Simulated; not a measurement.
# AlPt3C (Pm-3m): from the cell to its phonons

Wanted: vibrations and spectra of AlPt3C (Pm-3m); the cell is already relaxed. After the zone centre comes a 4×4×4 q mesh on a 8×8×8 k mesh.

Main program and level: unnamed code; DFT PBEsol, scalar-relativistic, plane waves, PAW; PAW set soft_1.

## 1. Set-up

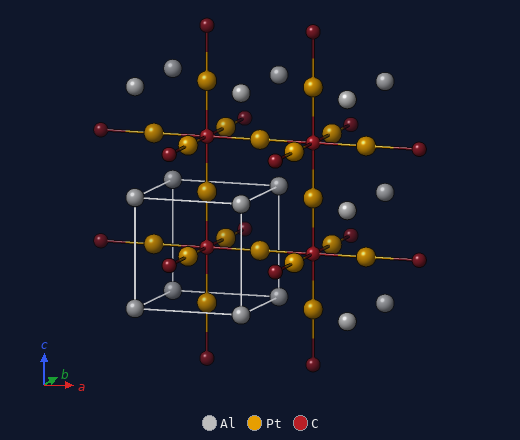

Start, viewed slightly off an axis; aluminium light grey, platinum orange, carbon red. 2×1×2 cells are drawn. Some periodic images of atoms are drawn too.

## 2. Modes at Γ

The cell comes from relaxations at this level that are not shown. The zone centre comes first: it holds the modes that light can see, as far as symmetry allows. No field response is asked, since the mesh shows no gap.

File input.yaml:

```yaml
crystal:
  lattice:
    - [4.1327502067, 0.0, 0.0]
    - [0.0, 4.1327502067, 0.0]
    - [0.0, 0.0, 4.1327502067]
  atoms:
    - { symbol: Al, position: [0.0, 0.0, 0.0] }
    - { symbol: Pt, position: [0.0, 0.5, 0.5] }
    - { symbol: Pt, position: [0.5, 0.0, 0.5] }
    - { symbol: Pt, position: [0.5, 0.5, 0.0] }
    - { symbol: C, position: [0.5, 0.5, 0.5] }
kpoints:
  mp_grid: { grid: [8, 8, 8] }
hamiltonian:
  xc: pbesol
  pseudopotentials: { kind: paw, paw: { folder: soft_1 }, xc_functional: pbe }
scf:
  occupations: { method: methfessel_paxton, width: 0.2 }
output:
  eigenvalues: true
phonons:
  method: dfpt
```

Run with:

```console
$ dft run input.yaml --threads 4 --pin off --max-ram 10240MiB --backend cpu --events-out ev --progress --plain --runs-dir out
```

Numbers of over 12 decimals in the logs are rounded to 6 here.

The program printed:

```text
zone centre: on kpoints.mp_grid the ground state, and the responses unless they are solved on pairs of k-points, stand on 125 of the mesh's 512 k-points, reduced under 8 symmetry operations, with k and −k counted as one. Each operation leaves every solved displacement unchanged or reverses it
Engine: dft, x86_64-unknown-linux-gnu
Pseudopotentials: kind: paw
Pseudopotential: Al, paw, valence charge 3, recommended cutoff 420 eV (normal), soft_1/Al.paw
Pseudopotential: Pt, paw, valence charge 18, recommended cutoff 420 eV (normal), soft_1/Pt.paw
Pseudopotential: C, paw, valence charge 4, recommended cutoff 420 eV (normal), soft_1/C.paw
Functional definition: PBEsol
  exchange = pbesol_x
  correlation = pbesol_c
Crystal: 5 atoms, lattice volume = 70.586 Å³
Basis set: ecut = 420 eV, 1357 PW (Γ), exchange–correlation on 60×60×60 points (8 copies of the dense FFT grid, shifted against one another)
Bands: 37, of which v1, the nominal top of the filled ones, is band 31 counted from 1 (30 counted from 0)
Symmetry: 48 space group operations
k-points: 125 of 512 (irreducible under 8 space group operations)
Non-local potential: Al, projectors of the file, l = 0: 2, l = 1: 2, l = 2: 1
Non-local potential: Pt, projectors of the file, l = 0: 3, l = 1: 2, l = 2: 2, l = 3: 1
Non-local potential: C, projectors of the file, l = 0: 2, l = 1: 2, l = 2: 1
PAW form: soft (Blöchl's): semilocal exchange-correlation on the pseudo side does not see the compensation charge
PAW frozen core: Al, regenerated for the run's functional, and the local potential with it (the file was generated under x = pbe(κ = 0.804, μ = 0.219515), c = pbe(β = 0.066725))
PAW frozen core: Pt, regenerated for the run's functional, and the local potential with it (the file was generated under x = pbe(κ = 0.804, μ = 0.219515), c = pbe(β = 0.066725))
PAW frozen core: C, regenerated for the run's functional, and the local potential with it (the file was generated under x = pbe(κ = 0.804, μ = 0.219515), c = pbe(β = 0.066725))
PAW one-centre angular grid: Al, 110 points (default); XC on 64 Gauss nodes
PAW one-centre angular grid: Pt, 590 points (default); XC on 64 Gauss nodes
PAW one-centre angular grid: C, 110 points (default); XC on 64 Gauss nodes
Initial density: superposition of atomic densities (chi_scale 0.1, normalization cell, long waves kept (reshape's long-wave potential 0.00 eV rms))
Initial wavefunctions: pseudopotential atomic-orbital guess
Functional: x = pbesol(κ = 0.804, μ = 0.123457), c = pbesol(β = 0.046)
SCF iter   1: F=—  HF=-37928.389602 eV  |F-HF|=—  |Δ(HF+E_count)|=         —  Δρ=9.89e-2  dr2=7.82e0  ethr=3.10e-3  ⟨swp⟩=5.1  Hψ=15286  notcnv=0
preconditioner: auto → Kerker (q_TF=auto, 2.663 Å⁻¹)  [metal: Δε(μ)=0.041 eV  Ē_g=7.944 eV  σ=0.200 eV  W_gap=0.17  n_scr=26 (ndim 8)  ℏωp=26.9 eV  f_vac=0.000  D(μ)=3.77/eV (n_scr^D=32)]
SCF iter   2: F=—  HF=-37926.954298 eV  |F-HF|=—  |Δ(HF+E_count)|=    1.44e0  S|Δr|=    0.00e0  Δρ=4.96e-2  dr2=1.98e0  ethr=3.10e-3  ⟨swp⟩=2.1  Hψ=7866  notcnv=0  defer=113
SCF iter   3: F=—  HF=-37926.456760 eV  |F-HF|=—  |Δ(HF+E_count)|=   4.98e-1  S|Δr|=    0.00e0  Δρ=7.43e-3  dr2=3.24e-2  ethr=3.10e-3  ⟨swp⟩=2.0  Hψ=7469  notcnv=0  defer=113
SCF iter   4: F=—  HF=-37926.449535 eV  |F-HF|=—  |Δ(HF+E_count)|=   7.22e-3  S|Δr|=    0.00e0  Δρ=1.32e-3  dr2=1.27e-3  ethr=5.32e-5  ⟨swp⟩=1.0  Hψ=5646  notcnv=0  defer=111
SCF iter   5: F=—  HF=-37926.449257 eV  |F-HF|=—  |Δ(HF+E_count)|=   2.78e-4  S|Δr|=    0.00e0  Δρ=3.60e-4  dr2=1.15e-4  ethr=2.08e-6  ⟨swp⟩=2.2  Hψ=6130  notcnv=0  defer=111
SCF iter   6: F=—  HF=-37926.449216 eV  |F-HF|=—  |Δ(HF+E_count)|=   4.09e-5  S|Δr|=    0.00e0  Δρ=6.22e-5  dr2=3.12e-6  ethr=1.88e-7  ⟨swp⟩=2.0  Hψ=5685  notcnv=0  defer=111
SCF iter   7: F=—  HF=-37926.449219 eV  |F-HF|=—  |Δ(HF+E_count)|=   2.39e-6  S|Δr|=    0.00e0  Δρ=1.23e-5  dr2=1.11e-7  ethr=5.11e-9  ⟨swp⟩=2.0  Hψ=6316  notcnv=0  defer=111
SCF iter   8: F=—  HF=-37926.449219 eV  |F-HF|=—  |Δ(HF+E_count)|=   1.53e-8  S|Δr|=    0.00e0  Δρ=2.13e-6  dr2=3.29e-9  ethr=1.81e-10  ⟨swp⟩=2.0  Hψ=6650  notcnv=0  defer=111
SCF iter   9: F=—  HF=-37926.449219 eV  |F-HF|=—  |Δ(HF+E_count)|=  2.33e-10  S|Δr|=    0.00e0  Δρ=4.44e-7  dr2=2.94e-10  ethr=5.39e-12  ⟨swp⟩=2.5  Hψ=7347  notcnv=0  defer=111
SCF iter  10: F=—  HF=-37926.449219 eV  |F-HF|=—  |Δ(HF+E_count)|=  7.28e-11  S|Δr|=    0.00e0  Δρ=9.65e-8  dr2=1.52e-11  ethr=1.00e-12  ⟨swp⟩=1.1  Hψ=4533  notcnv=0  defer=111
SCF iter  11: F=-37926.449219 eV  HF=-37926.449219 eV  |F-HF|=2.18e-11  |Δ(HF+E_count)|=  2.18e-11  S|Δr|=    0.00e0  Δρ=2.36e-8  dr2=3.77e-13  ethr=1.00e-12  ⟨swp⟩=9.7  Hψ=19646  notcnv=0
SCF 1 converged in 11 iterations: F = -37926.449219 eV  dr2 = 3.77e-13
  greatest PAW one-centre occupation: 1.000 electrons in one spin orbital (limit 2), on the Pt atom at site 3 (counted from 0), in its partial waves of l = 0
DFPT response loops at Γ: preconditioner auto → Kerker (q_TF=auto, 2.663 Å⁻¹) (partly filled bands, converged f_vac=0.000); β = 1.00, the filter's whole step (`scf.mixing.beta` (0.50) is not read by the response loops under this deck's `scf.mixing.preconditioner`; to damp them name `kerker` or `kerker_dos`, under which they read `scf.mixing.beta`, and type it under 1.00, their step now; both keys bind the ground state too); Broyden in place of MSR1
SCF converged after 11 iterations
Stability not checked: this state was not tested for a lower state beside it, because cold or Methfessel-Paxton smearing, or corrected tetrahedra, fill the levels in a way that the test cannot read (fill_not_monotonic; see scf.lower_state_search)
Free energy (F): -37926.449219 eV
Harris-Foulkes:  -37926.449219 eV  (|F-HF|=2.18e-11)
Internal energy: -37926.444465 eV  (E = F + TS)
E sigma→0 (E₀):  -37926.448030 eV
Entropy (-TS):   -0.004753 eV (-0.951 meV/atom)
Fermi energy:    18.302395 eV
Step filling:    the computed levels leave a gap of 0.0000 eV = 0.0 smearing widths at the electron count; against every level under it full and every level over it empty, smearing changes F+E_penalty+E_count by -4.707 meV and its σ→0 estimate by -3.519 meV
--- Per-component energies (eV) ---
  E_band       = -616.201419
  E_kinetic    = 1904.397736
  E_local      = -6262.379771  (includes V_loc(G=0)·N_el)
  E_nonlocal   = 655.010104
  E_hartree    = 2479.120292
  E_xc         = -777.401753
  E_vxc        = -900.318753  (∫ρ·V_xc dr)
  E_paw        = -28590.589176  (= ΣΔE_a)
  E_vpaw       = -971.154532  (= ΣTr[D̂ρ^β])
  E_aug_tail   = 0.003225  (compensation charges beyond the density's cutoff)
  E_ewald      = -7335.506457
  E_core_change = 0.901333  (= ΣΔE_core)
  E_smearing   = -0.004753  (= −TS)
  E_closure    = -0.000000  (closes the sum)
  Σ components = -37926.449219   (vs F -37926.449219, Δ=0.00e0)
--- Band table (eV; the first three rows and the last of 125) ---
  k-point 0: bands = [... 27 lower, 17.3613, 17.3866, 17.3866, 17.3866, 19.4360, 19.4360, 19.4360, 21.0105, ... 2 higher]
  k-point 1: bands = [... 27 lower, 17.2216, 17.3870, 17.4786, 17.4786, 19.2225, 19.6929, 19.6929, 21.3439, ... 2 higher]
  k-point 2: bands = [... 27 lower, 16.8195, 17.3878, 17.7055, 17.7055, 19.3270, 20.3977, 20.3977, 21.4731, ... 2 higher]
  k-point 124: bands = [... 27 lower, 15.8710, 17.1705, 17.1705, 17.1705, 19.3489, 19.3489, 19.3489, 19.7042, ... 2 higher]
--- Phonons (Γ-DFPT): 4 representative perturbations + reference, on 125 of 512 k-points (Σ response iterations 14) ---
  k mesh reduced under 8 symmetry operations, with k and −k counted as one. Each operation leaves every solved displacement unchanged or reverses it
  ASR residual: 1.425e-5 → 0.000e0 eV/Å²; symmetrization residual: 3.738e-6 eV/Å²
  ASR residual per site (eV/Å²): 9.96e-6 1.43e-5 1.43e-5 1.43e-5 7.12e-6
  Γ frequencies (cm⁻¹): -94.11 -94.11 -94.11 -70.75 -70.75 -70.75 0.00 0.00 0.00 75.33 75.33 75.33 437.22 437.22 437.22
  non-analytic LO–TO correction: not included (Born effective charges unavailable; polar crystals: no LO–TO splitting at Γ)
```

It took 26 s on 4 threads of Intel Xeon Platinum 8488C (Sapphire Rapids), shared host; peak memory 1.3 GiB.

Reading the cycles: dr2 is the Hartree energy of the density residual (eV), the measure of convergence; HF is the Harris–Foulkes estimate of the energy, which meets the free energy F at convergence.

This step gave:

```
volume per atom                                         : 14.12 Å³
gap on the k-mesh                                       : 0 eV
sum-rule residual before enforcement                    : 1.43e-5 eV/Å²
point group                                             : m-3m
highest optical mode at the zone centre (no LO-TO term) : 437.2 cm⁻¹
lowest optical zone-centre mode                         : -94.11 cm⁻¹
```

Patterns of degenerate modes are one choice out of their space. The modes at Γ (shares of kinetic energy by element, %) (negative means imaginary):

```
mode  frequency (cm⁻¹)  symmetry  Al %  Pt %  C %
   1             -94.1       T2u     0   100    0
   2             -94.1       T2u     0   100    0
   3             -94.1       T2u     0   100    0
   4             -70.8       T1u    28    63    9
   5             -70.8       T1u    28    63    9
   6             -70.8       T1u    28    63    9
   7               0.0  acoustic     4    94    2
   8               0.0  acoustic     4    94    2
   9               0.0  acoustic     4    94    2
  10              75.3       T1u    67    31    2
  11              75.3       T1u    67    31    2
  12              75.3       T1u    67    31    2
  13             437.2       T1u     0    12   87
  14             437.2       T1u     0    12   87
  15             437.2       T1u     0    12   87
```

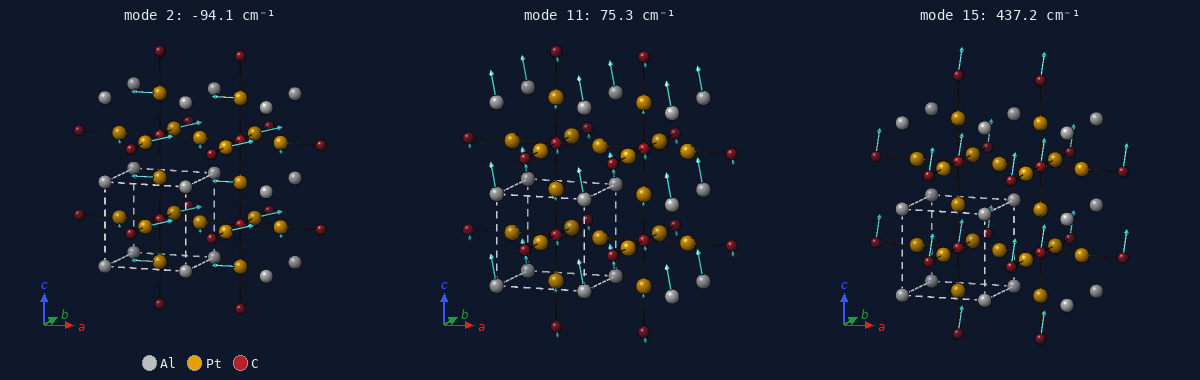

Displacement patterns of modes 2, 11 and 15 at Γ; arrows are exaggerated. 2×1×2 cells are drawn. Some periodic images of atoms are drawn too.

Before it was imposed, the acoustic sum rule was missed by 1.4e-5 eV/Å². Small misses are needed for a sound result but don't prove that mesh and cutoff are converged. The lowest optical mode is imaginary, 94.1i cm⁻¹, so the energy falls along it.

(Continued in part 2 of 2.)

[Logs are printed without paths, hosts, clocks, repeated set-up lines and the standing remarks that a program may print on its own settings, such as how far it seeks lower states.]

[Hosts, paths, dates, database ids (printed as entryN), source tags and the programs' standing remarks are cut or masked in the printed files.]
